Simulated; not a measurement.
# Si2B: structure types compared

Which of 2 starting structures gives the lowest energy for Si2B? Each is relaxed alike.

Program: an electronic-structure code. Level of theory: DFT PBE, scalar-relativistic, plane waves, PAW. These are calculated values, not measurements.

### Step 1. The system as given

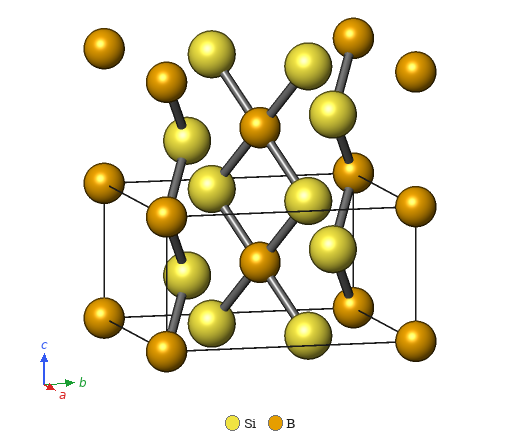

The starting structure, seen slightly off an axis (silicon yellow, boron amber). 1×1×2 cells are drawn. Atoms on the faces are drawn again on the opposite ones.

As a file:

```cif
data_structure
_symmetry_space_group_name_H-M 'P 1'
_symmetry_Int_Tables_number 1
_cell_length_a 4.9351
_cell_length_b 5.4720
_cell_length_c 2.8814
_cell_angle_alpha 90.000
_cell_angle_beta 90.000
_cell_angle_gamma 90.000
_cell_volume 77.81
loop_
_atom_site_label
_atom_site_type_symbol
_atom_site_fract_x
_atom_site_fract_y
_atom_site_fract_z
_atom_site_occupancy
Si1 Si 0.27800 0.36200 0.00000 1
Si2 Si 0.72200 0.63800 0.00000 1
Si3 Si 0.77800 0.13800 0.50000 1
Si4 Si 0.22200 0.86200 0.50000 1
B1 B 0.00000 0.00000 0.00000 1
B2 B 0.50000 0.50000 0.50000 1
```

This is candidate A: CrCl2 type (Pnnm, No. 58).

### Step 2. Quick check of gap, pressure and forces (candidate A)

Contents of input.yaml:

```yaml
crystal:
  lattice:
    - [4.9350815682, 0.0, 0.0]
    - [0.0, 5.4720422343, 0.0]
    - [0.0, 0.0, 2.8814135437]
  atoms:
    - { symbol: Si, position: [0.278, 0.362, 0.0] }
    - { symbol: Si, position: [0.722, 0.638, 0.0] }
    - { symbol: Si, position: [0.778, 0.138, 0.5] }
    - { symbol: Si, position: [0.222, 0.862, 0.5] }
    - { symbol: B, position: [0.0, 0.0, 0.0] }
    - { symbol: B, position: [0.5, 0.5, 0.5] }
basis:
  ecutwfc: 420
kpoints:
  mp_grid: { grid: [4, 4, 6] }
hamiltonian:
  xc: pbe
scf:
  occupations: { method: gaussian, width: 0.1 }
  lower_state_search: "off"
output:
  forces: true
  stress: true
  eigenvalues: true
```

Launch:

```bash
$ dft run input.yaml --threads 1 --pin off --max-ram 2560MiB --backend cpu --events-out ev --progress --plain --runs-dir out
```

Standard output, cut to the lines that bear on the results:

```text
[...]
SCF converged after 6 iterations
Free energy (F): -2850.291172 eV
[...]
E sigma→0 (E₀):  -2850.288568 eV
Entropy (-TS):   -0.005208 eV (-0.868 meV/atom)
Fermi energy:    9.084494 eV
[...]
--- Forces (eV/Å), atoms counted from 1 ---
  atom   1  Si    -1.21837400    -0.42544376     0.00000000
  atom   2  Si     1.21837400     0.42544376     0.00000000
  atom   3  Si    -1.21837400     0.42544376     0.00000000
  atom   4  Si     1.21837400    -0.42544376     0.00000000
  atom   5  B     -0.00000000     0.00000000     0.00000000
  atom   6  B      0.00000000     0.00000000     0.00000000
[...]
--- Stress (GPa, compression-positive) ---
       -4.249664       0.000000       0.000000
        0.000000      -0.839116       0.000000
        0.000000       0.000000      36.099357
  P = ⅓ Tr σ = 10.3369 GPa (103.369 kbar)
--- Band table (eV; the first three rows and the last of 36) ---
  k-point 0: bands = ["-5.0513", "-2.1831", "0.0349", "0.3972", "3.7611", "4.2270", "5.1787", "6.0834", "6.4739", "8.1340", "9.1663", "13.4182", "13.5830", "13.7318", "14.1677", "15.2013", "15.5984"]
[...]
```

Wall time 3.1 s (1 thread of Arm Neoverse V1, shared host); peak memory 0.32 GiB.

The probe gives pressure 10.3 GPa, largest force 1.29 eV/Å, gap on this mesh none (metal). Stress or forces are large, so a loose relaxation on a coarse mesh comes first.

### Step 3. Coarse relaxation (candidate A)

input.yaml: that of step 2 with these lines changed.

```diff
@@ -25 +25,6 @@
   eigenvalues: true
+relax:
+  adjacent_minimum: "off"
+  f_tol: 0.04
+  max_steps: 70
+  cell: { stress_tol: 0.4 }
```

Launch:

```bash
$ dft run input.yaml --threads 1 --pin off --max-ram 2560MiB --backend cpu --events-out ev --progress --plain --runs-dir out
```

Standard output:

```text
Warning: RAYON_NUM_THREADS=1 ignored (pool sized by the plan → 1); use --threads N
Engine: dft, aarch64-unknown-linux-gnu
Pseudopotentials: kind: paw
Pseudopotential: Si, paw, valence charge 4, recommended cutoff 420 eV (normal), Si.paw
Pseudopotential: B, paw, valence charge 3, recommended cutoff 420 eV (normal), B.paw
Functional definition: PBE
  parameter kappa = 0.804
  parameter beta = 0.06672455060314922
  exchange = pbe_x(kappa = kappa, mu = beta*pi^2/3)
  correlation = pbe_c(beta = beta)
Crystal: 6 atoms, lattice volume = 77.813 Å³
Basis set: ecut = 420 eV, 1523 PW (Γ), exchange–correlation on 72×80×40 points (8 copies of the dense FFT grid, shifted against one another)
Bands: 17, of which v1, the nominal top of the filled ones, is band 11 counted from 1 (10 counted from 0)
Symmetry: 8 space group operations
Space group: Pnnm (ITA 58), of the structure as read, at distance tolerance 4.3e-5 Å
k-points: 36 of 96
Non-local potential: Si, projectors of the file, l = 0: 2, l = 1: 2, l = 2: 2
Non-local potential: B, projectors of the file, l = 0: 2, l = 1: 2, l = 2: 1
PAW form: soft (Blöchl's): semilocal exchange-correlation on the pseudo side does not see the compensation charge
PAW one-centre angular grid: Si, 110 points (default); XC on 64 Gauss nodes
PAW one-centre angular grid: B, 110 points (default); XC on 64 Gauss nodes
Initial density: superposition of atomic densities (neutral atoms: chi_scale 0, normalization atom), corrected by the library's trained network
Initial wavefunctions: pseudopotential atomic-orbital guess
Functional: x = pbe(κ = 0.804, μ = 0.2195149727645171), c = pbe(β = 0.06672455060314922)
SCF iter   1: F=—  HF=-2850.301799 eV  |F-HF|=—  |Δ(HF+E_count)|=         —  Δρ=5.44e-3  dr2=3.81e-2  ethr=1.77e-3  ⟨swp⟩=6.3  Hψ=3809  notcnv=0  defer=2
preconditioner: auto → Kerker (q_TF=auto, 2.210 Å⁻¹)  [metal: Δε(μ)=0.069 eV  Ē_g=8.631 eV  σ=0.100 eV  W_gap=0.37  n_scr=10 (ndim 8)  ℏωp=19.7 eV  f_vac=0.000  D(μ)=1.16/eV (n_scr^D=4)]
SCF iter   2: F=—  HF=-2850.294599 eV  |F-HF|=—  |Δ(HF+E_count)|=   7.20e-3  Δρ=2.99e-3  dr2=1.14e-2  ethr=1.73e-4  ⟨swp⟩=1.0  Hψ=900  notcnv=0  defer=3
preconditioner: auto → none  [insulator: Δε(μ)=0.104 eV  Ē_g=8.621 eV  σ=0.100 eV  W_gap=0.53  n_scr=10 (ndim 8)  ℏωp=19.7 eV  f_vac=0.000  D(μ)=1.09/eV (n_scr^D=4)  ε∞_Penn≈6.2]
SCF iter   3: F=—  HF=-2850.291182 eV  |F-HF|=—  |Δ(HF+E_count)|=   3.42e-3  Δρ=2.70e-4  dr2=5.96e-5  ethr=5.20e-5  ⟨swp⟩=2.6  Hψ=935  notcnv=0  defer=3
SCF iter   4: F=—  HF=-2850.291172 eV  |F-HF|=—  |Δ(HF+E_count)|=   9.92e-6  Δρ=5.36e-5  dr2=1.87e-6  ethr=2.71e-7  ⟨swp⟩=2.5  Hψ=966  notcnv=0  defer=3
SCF iter   5: F=—  HF=-2850.291172 eV  |F-HF|=—  |Δ(HF+E_count)|=   3.07e-7  Δρ=1.40e-5  dr2=1.37e-7  ethr=8.49e-9  ⟨swp⟩=2.6  Hψ=966  notcnv=0  defer=3
SCF iter   6: F=-2850.291172 eV  HF=-2850.291172 eV  |F-HF|=2.67e-9  |Δ(HF+E_count)|=   9.94e-9  Δρ=2.28e-6  dr2=5.18e-9  ethr=4.55e-10  ⟨swp⟩=8.6  Hψ=3222  notcnv=0
SCF 1 converged in 6 iterations: F = -2850.291172 eV  dr2 = 5.18e-9
relax step   1: F+E_penalty+E_count = -2850.29117211 eV  Δ(F+E_penalty+E_count) = +0.000e0 eV  max|allowed force component| = 1.218e0 eV/Å  Δτ_max = 0.0000 Å  P = +10.337 GPa  Ω = 77.813 Å³  (6 SCF iters, dr2 threshold 1.00e-7 eV, accepted)
Crystal: 6 atoms, lattice volume = 78.081 Å³
Basis set: ecut = 420 eV, 1515 PW (Γ), exchange–correlation on 72×80×40 points (8 copies of the dense FFT grid, shifted against one another)
Initial density: handed on by an earlier stage of this run
Initial wavefunctions: those handed on with the density
iter 1 solved again at ethr=3.88e-4 eV; its pass at ethr=3.10e-3 eV (dr2=8.54e-2 eV) is discarded
SCF iter   1: F=—  HF=-2851.187923 eV  |F-HF|=—  |Δ(HF+E_count)|=         —  Δρ=8.71e-3  dr2=8.64e-2  ethr=3.88e-4  ⟨swp⟩=1.0  Hψ=4284  notcnv=0
preconditioner: auto → none  [insulator: Δε(μ)=0.124 eV  Ē_g=8.599 eV  σ=0.100 eV  W_gap=0.61  n_scr=10 (ndim 8)  ℏωp=19.7 eV  f_vac=0.000  D(μ)=1.94/eV (n_scr^D=10)  ε∞_Penn≈6.3]
SCF iter   2: F=—  HF=-2851.162732 eV  |F-HF|=—  |Δ(HF+E_count)|=   2.52e-2  Δρ=2.59e-3  dr2=3.12e-3  ethr=3.88e-4  ⟨swp⟩=2.4  Hψ=1095  notcnv=0
SCF iter   3: F=—  HF=-2851.162655 eV  |F-HF|=—  |Δ(HF+E_count)|=   7.68e-5  Δρ=1.09e-3  dr2=4.98e-4  ethr=1.42e-5  ⟨swp⟩=1.1  Hψ=623  notcnv=0  defer=1
SCF iter   4: F=—  HF=-2851.162801 eV  |F-HF|=—  |Δ(HF+E_count)|=   1.46e-4  Δρ=8.22e-5  dr2=3.17e-6  ethr=2.26e-6  ⟨swp⟩=1.7  Hψ=880  notcnv=0  defer=1
iter 5 did not close the SCF: its close was put off for the readings that it lacked (scf_convergence_deferred on its scf_iter line)
SCF iter   5: F=-2851.162802 eV  HF=-2851.162803 eV  |F-HF|=4.14e-8  |Δ(HF+E_count)|=   1.24e-6  Δρ=1.07e-5  dr2=9.07e-8  ethr=1.44e-8  ⟨swp⟩=2.4  Hψ=1010  notcnv=0  defer=1
SCF iter   6: F=-2851.162803 eV  HF=-2851.162803 eV  |F-HF|=3.56e-10  |Δ(HF+E_count)|=   2.09e-8  Δρ=1.84e-6  dr2=1.36e-9  ethr=4.12e-10  ⟨swp⟩=2.8  Hψ=2476  notcnv=0
the search or the solves at the SCF's close seem to have found levels that the self-consistency loop had missed (the run counts 1). By its estimate they hold under 1e-12 electrons; where the run keeps them, the occupations were computed again with them
SCF 2 converged in 6 iterations: F = -2851.162803 eV  dr2 = 1.36e-9
relax step   2: F+E_penalty+E_count = -2851.16280252 eV  Δ(F+E_penalty+E_count) = -8.716e-1 eV  max|allowed force component| = 1.302e0 eV/Å  Δτ_max = 0.0462 Å  P = +4.557 GPa  Ω = 78.081 Å³  energy of the carried Pulay correction = -1.417e-4 eV  (6 SCF iters, dr2 threshold 6.00e-7 eV, accepted)
Crystal: 6 atoms, lattice volume = 76.313 Å³
Basis set: ecut = 420 eV, 1483 PW (Γ), exchange–correlation on 72×80×40 points (8 copies of the dense FFT grid, shifted against one another)
iter 1 solved again at ethr=6.70e-4 eV; its pass at ethr=3.10e-3 eV (dr2=1.47e-1 eV) is discarded
SCF iter   1: F=—  HF=-2852.127952 eV  |F-HF|=—  |Δ(HF+E_count)|=         —  Δρ=1.31e-2  dr2=1.51e-1  ethr=6.70e-4  ⟨swp⟩=1.1  Hψ=4353  notcnv=0
preconditioner: auto → none  [insulator: Δε(μ)=0.226 eV  Ē_g=8.740 eV  σ=0.100 eV  W_gap=0.57  n_scr=10 (ndim 8)  ℏωp=19.9 eV  f_vac=0.000  D(μ)=2.30/eV (n_scr^D=16)  ε∞_Penn≈6.2]
SCF iter   2: F=—  HF=-2852.087960 eV  |F-HF|=—  |Δ(HF+E_count)|=   4.00e-2  Δρ=4.81e-3  dr2=1.09e-2  ethr=6.70e-4  ⟨swp⟩=2.8  Hψ=1130  notcnv=0
SCF iter   3: F=—  HF=-2852.087625 eV  |F-HF|=—  |Δ(HF+E_count)|=   3.35e-4  Δρ=1.62e-3  dr2=1.11e-3  ethr=4.94e-5  ⟨swp⟩=1.0  Hψ=644  notcnv=0
SCF iter   4: F=—  HF=-2852.087726 eV  |F-HF|=—  |Δ(HF+E_count)|=   1.01e-4  Δρ=1.42e-4  dr2=9.84e-6  ethr=5.04e-6  ⟨swp⟩=1.1  Hψ=630  notcnv=0
SCF iter   5: F=—  HF=-2852.087875 eV  |F-HF|=—  |Δ(HF+E_count)|=   1.48e-4  Δρ=3.22e-5  dr2=4.72e-7  ethr=2.73e-9  ⟨swp⟩=4.8  Hψ=3608  notcnv=0
SCF iter   6: F=-2852.087875 eV  HF=-2852.087875 eV  |F-HF|=2.62e-9  |Δ(HF+E_count)|=   7.56e-8  Δρ=3.01e-6  dr2=6.98e-9  ethr=2.15e-9  ⟨swp⟩=2.0  Hψ=2186  notcnv=0
SCF 3 converged in 6 iterations: F = -2852.087875 eV  dr2 = 6.98e-9
relax step   3: F+E_penalty+E_count = -2852.08787462 eV  Δ(F+E_penalty+E_count) = -9.251e-1 eV  max|allowed force component| = 1.217e0 eV/Å  Δτ_max = 0.1238 Å  P = +0.958 GPa  Ω = 76.313 Å³  energy of the carried Pulay correction = +7.992e-4 eV  (6 SCF iters, dr2 threshold 6.00e-7 eV, accepted)
[... 10 lines left out ...]
relax step   4: F+E_penalty+E_count = -2851.92520069 eV  Δ(F+E_penalty+E_count) = +1.627e-1 eV  max|allowed force component| = 1.913e0 eV/Å  Δτ_max = 0.1852 Å  P = +8.321 GPa  Ω = 72.738 Å³  energy of the carried Pulay correction = +2.769e-3 eV  (5 SCF iters, dr2 threshold 6.00e-7 eV, rejected (line search))
[... 12 lines left out ...]
relax step   5: F+E_penalty+E_count = -2852.42622622 eV  Δ(F+E_penalty+E_count) = -3.384e-1 eV  max|allowed force component| = 6.686e-1 eV/Å  Δτ_max = 0.0724 Å  P = +0.386 GPa  Ω = 74.815 Å³  energy of the carried Pulay correction = +1.613e-3 eV  (7 SCF iters, accepted)
[... 10 lines left out ...]
relax step   6: F+E_penalty+E_count = -2852.53913725 eV  Δ(F+E_penalty+E_count) = -1.129e-1 eV  max|allowed force component| = 1.030e-1 eV/Å  Δτ_max = 0.1000 Å  P = +2.284 GPa  Ω = 72.531 Å³  energy of the carried Pulay correction = +2.886e-3 eV  (5 SCF iters, dr2 threshold 6.00e-7 eV, accepted)
[... 10 lines left out ...]
relax step   7: F+E_penalty+E_count = -2852.47323443 eV  Δ(F+E_penalty+E_count) = +6.590e-2 eV  max|allowed force component| = 1.683e-1 eV/Å  Δτ_max = 0.0324 Å  P = -0.642 GPa  Ω = 74.126 Å³  energy of the carried Pulay correction = +1.994e-3 eV  (5 SCF iters, dr2 threshold 6.00e-7 eV, rejected (line search))
[... 11 lines left out ...]
relax step   8: F+E_penalty+E_count = -2852.55423850 eV  Δ(F+E_penalty+E_count) = -1.510e-2 eV  max|allowed force component| = 6.971e-3 eV/Å  Δτ_max = 0.0150 Å  P = -0.498 GPa  Ω = 74.196 Å³  energy of the carried Pulay correction = +1.955e-3 eV  (6 SCF iters, accepted)
[... 8 lines left out ...]
relax step   9: F+E_penalty+E_count = -2852.55532548 eV  Δ(F+E_penalty+E_count) = -1.087e-3 eV  max|allowed force component| = 2.255e-3 eV/Å  Δτ_max = 0.0037 Å  P = +0.007 GPa  Ω = 73.893 Å³  energy of the carried Pulay correction = +2.123e-3 eV  (4 SCF iters, dr2 threshold 6.00e-7 eV, accepted)
Basis set: ecut = 420 eV, 1453 PW (Γ), exchange–correlation on 60×72×48 points (8 copies of the dense FFT grid, shifted against one another)
Initial wavefunctions: pseudopotential atomic-orbital guess (no wavefunctions were taken with the density)
iter 1 solved again at ethr=8.03e-8 eV; its pass at ethr=3.10e-3 eV (dr2=1.77e-5 eV) is discarded
SCF iter   1: F=—  HF=-2852.560244 eV  |F-HF|=—  |Δ(HF+E_count)|=         —  Δρ=2.65e-4  dr2=5.58e-6  ethr=8.03e-8  ⟨swp⟩=3.0  Hψ=5347  notcnv=0
preconditioner: auto → Kerker (q_TF=auto, 2.229 Å⁻¹)  [metal: Δε(μ)=0.032 eV  Ē_g=8.884 eV  σ=0.100 eV  W_gap=0.18  n_scr=10 (ndim 8)  ℏωp=20.3 eV  f_vac=0.000  D(μ)=1.54/eV (n_scr^D=8)]
SCF iter   2: F=—  HF=-2852.560284 eV  |F-HF|=—  |Δ(HF+E_count)|=   3.91e-5  Δρ=1.43e-4  dr2=1.65e-6  ethr=2.54e-8  ⟨swp⟩=2.2  Hψ=961  notcnv=0
SCF iter   3: F=—  HF=-2852.560293 eV  |F-HF|=—  |Δ(HF+E_count)|=   9.98e-6  Δρ=3.62e-6  dr2=3.70e-9  ethr=1.75e-11  ⟨swp⟩=4.6  Hψ=3245  notcnv=0
SCF iter   4: F=-2852.560293 eV  HF=-2852.560293 eV  |F-HF|=7.28e-11  |Δ(HF+E_count)|=   1.84e-9  Δρ=7.87e-7  dr2=2.86e-10  ethr=1.68e-11  ⟨swp⟩=2.0  Hψ=2082  notcnv=0
SCF 10 converged in 4 iterations: F = -2852.560293 eV  dr2 = 2.86e-10
relax step  10: F+E_penalty+E_count = -2852.56029350 eV  Δ(F+E_penalty+E_count) = -4.968e-3 eV  max|allowed force component| = 1.845e-3 eV/Å  Δτ_max = 0.0000 Å  P = +0.055 GPa  Ω = 73.893 Å³  stress off target by 3.34e-1 GPa  SCF on the basis re-selected at this cell (its energy is not comparable with the rows above)  (4 SCF iters)
basis re-selected at this cell: Δ(F+E_penalty+E_count) = -4.968e-3 eV, ΔP = +0.048 GPa vs the last step (what re-selecting the basis moved, of the pressure what is left beyond the Pulay correction that the steps carried, after the strain that the cell walked since its last selection, with what the two solves' SCF thresholds leave and, on support functions, any second-order correction that the steps lacked; it is no measure of the basis error at this ecutwfc). The dense FFT grid was sized anew with the basis: this SCF ran on 30×36×24 points, the steps before it on 36×40×20, so part of this shift can come from that change (see relax.cell in the input reference). This SCF's stress stands 3.34e-1 GPa from its target on what of the cell is left free (relax.cell.stress_tol is 4.00e-1 GPa) and its largest allowed force component is 1.84e-3 eV/Å (relax.f_tol is 4.00e-2 eV/Å): within both
SCF converged after 4 iterations
Free energy (F): -2852.560293 eV
Harris-Foulkes:  -2852.560293 eV  (|F-HF|=7.28e-11)
Internal energy: -2852.552588 eV  (E = F + TS)
E sigma→0 (E₀):  -2852.556441 eV
Entropy (-TS):   -0.007705 eV (-1.284 meV/atom)
Fermi energy:    10.343996 eV
--- Per-component energies (eV) ---
  E_band       = 92.874106
  E_kinetic    = 262.640645
  E_local      = -55.838397  (includes V_loc(G=0)·N_el)
  E_nonlocal   = 124.520140
  E_hartree    = 21.388505
  E_xc         = -288.101272
  E_vxc        = -267.482826  (∫ρ·V_xc dr)
  E_paw        = -2206.652923  (= ΣΔE_a)
  E_vpaw       = -13.742400  (= ΣTr[D̂ρ^β])
  E_aug_tail   = 0.000021  (compensation charges beyond the density's cutoff)
  E_ewald      = -710.509307
  E_smearing   = -0.007705  (= −TS)
  E_closure    = -0.000000  (closes the sum)
  Σ components = -2852.560293   (vs F -2852.560293, Δ=0.00e0)
--- Forces (eV/Å), atoms counted from 1 ---
  atom   1  Si    -0.00184484    -0.00067427    -0.00000000
  atom   2  Si     0.00184484     0.00067427     0.00000000
  atom   3  Si    -0.00184484     0.00067427    -0.00000000
  atom   4  Si     0.00184484    -0.00067427     0.00000000
  atom   5  B     -0.00000000    -0.00000000     0.00000000
  atom   6  B     -0.00000000     0.00000000     0.00000000
  max |Σ_I F_I| component: 1.39e-17 eV/Å
--- Stress (GPa, compression-positive) ---
       -0.047678       0.000000      -0.000000
        0.000000      -0.121063      -0.000000
       -0.000000      -0.000000       0.333795
  P = ⅓ Tr σ = 0.0550 GPa (0.550 kbar)
--- Band table (eV; the first three rows and the last of 36) ---
  k-point 0: bands = ["-4.4116", "-0.0352", "0.8713", "2.4967", "3.1720", "6.4356", "6.5778", "7.1142", "7.3631", "8.5625", "9.5917", "11.5134", "13.6351", "13.8998", "14.5442", "14.9706", "15.9916"]
  k-point 1: bands = ["-4.0457", "0.2964", "1.2321", "2.8579", "3.1638", "5.0456", "6.6595", "6.7226", "7.4749", "7.8108", "9.3031", "11.1981", "12.1649", "13.3219", "13.8797", "14.8505", "15.6691"]
  k-point 2: bands = ["-2.9555", "1.1846", "1.3141", "2.2904", "3.8810", "4.9749", "5.1284", "6.0624", "7.1642", "7.5525", "9.6433", "9.7711", "10.4235", "11.2440", "12.8189", "13.2372", "13.3682"]
  k-point 35: bands = ["0.8834", "0.8834", "1.5798", "1.5798", "1.6601", "1.6601", "3.5702", "3.5702", "9.0270", "9.0270", "11.8363", "11.8363", "11.9078", "11.9078", "13.6081", "13.6081", "15.3033"]
--- Relaxed structure (9 steps of the walk, 7 accepted, 1 SCFs on fresh bases) ---
  F+E_penalty+E_count = -2852.56029350 eV   max|allowed force component| = 1.845e-3 eV/Å   (the final SCF, on the basis selected at the relaxed cell)
  cell:  # Å, volume = 73.8930 Å³
    - [4.416812749840624, 0.0, 0.0]
    - [0.0, 5.210695429336662, 0.0]
    - [0.0, 0.0, 3.2106908233312312]
  atoms:
    - { symbol: Si, position: [0.21824186506487042, 0.3651179162255996, 0.0] }
    - { symbol: Si, position: [0.7817581349351298, 0.6348820837744005, 0.0] }
    - { symbol: Si, position: [0.7182418650648705, 0.1348820837744005, 0.5000000000000001] }
    - { symbol: Si, position: [0.28175813493512963, 0.8651179162255997, 0.5000000000000001] }
    - { symbol: B, position: [-2.3800059579448134e-19, -2.5097078805544926e-19, 0.0] }
    - { symbol: B, position: [0.5, 0.5, 0.5000000000000001] }
```

Run time: 36 s. Hardware: 1 thread of Arm Neoverse V1, shared host; peak memory 0.35 GiB.

Step by step:

```csv
step,E - E(step 1) (eV/cell),largest force component (eV/Å),pressure (GPa),volume (Å³)
1,0.0000,1.2184,10.34,77.81
2,-0.8716,1.3024,4.56,78.08
3,-1.7967,1.2174,0.96,76.31
4,-1.6340,1.9126,8.32,72.74
5,-2.1351,0.6686,0.39,74.82
6,-2.2480,0.1030,2.28,72.53
7,-2.1821,0.1683,-0.64,74.13
8,-2.2631,0.0070,-0.50,74.20
9,-2.2642,0.0023,0.01,73.89
10,-2.2691,0.0018,0.06,73.89
```

Step 1 is the start. Step 10 repeats the geometry before it on a plane-wave basis chosen anew for that cell, so its energy need not be comparable with the rows above. Steps 4, 7 were tried and not accepted.

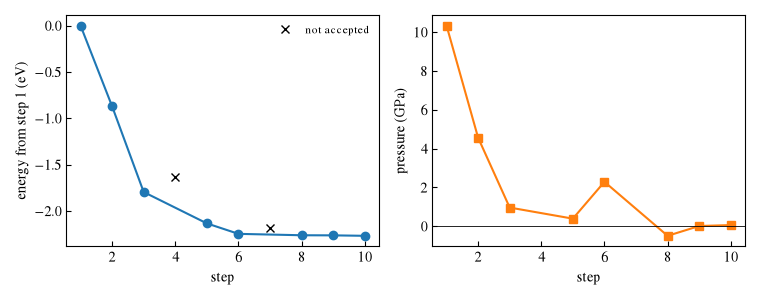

Energy and pressure along the relaxation.

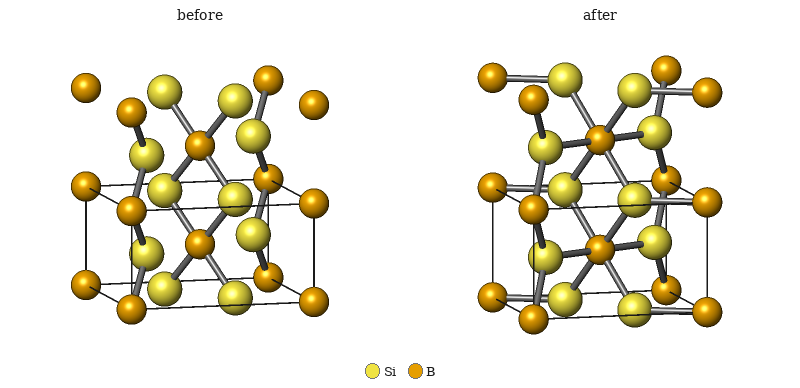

Before and after, at one scale.

|  | before | after | change |
| --- | --- | --- | --- |
| a (Å) | 4.935 | 4.417 | -10.5 % |
| b (Å) | 5.472 | 5.211 | -4.8 % |
| c (Å) | 2.881 | 3.211 | +11.4 % |
| volume (Å³/atom) | 12.97 | 12.32 | -5.0 % |
| shortest distance (Å) | 1.961 | 2.133 | +8.8 % |
| space group (0.01 Å) | Pnnm | Pnnm | same |

The run keeps the 8 symmetry operations of the start, so it could not have lowered the symmetry.

(Part 1 of 4 ends here.)
